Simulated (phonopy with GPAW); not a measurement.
# Vibrational modes of SiTe₂

A single layer of SiTe₂ with a hexagonal cell, 3.2 Å from its lowest to its highest nuclei. The arrows show how the atoms move in one of the vibrations at the zone centre; half a period later all arrows turn round. Modes computed with LDA in GPAW and phonopy from the forces in 1 × 1 × 1 supercells with displaced atoms.

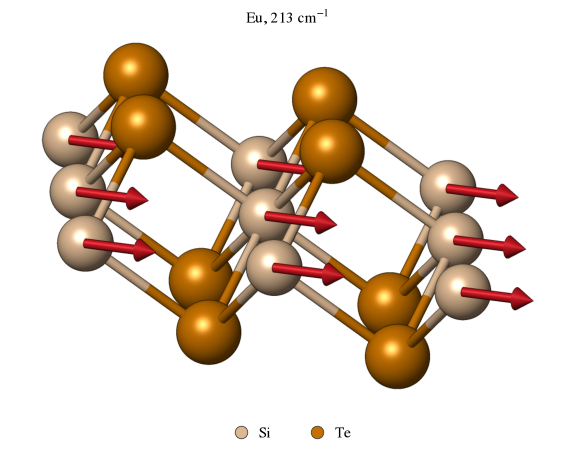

The Eu mode at 213 cm⁻¹ is twofold, so the motion can also point elsewhere; in it Si has 90 % of the kinetic energy.

Run time: 2.4 min on 2 MPI ranks of Intel Xeon at 2.60GHz (Ice Lake), shared host (GPAW, forces on displaced supercells, LDA, SiTe2, 3 atoms, k-mesh 15×15×1, supercell 1×1×1).
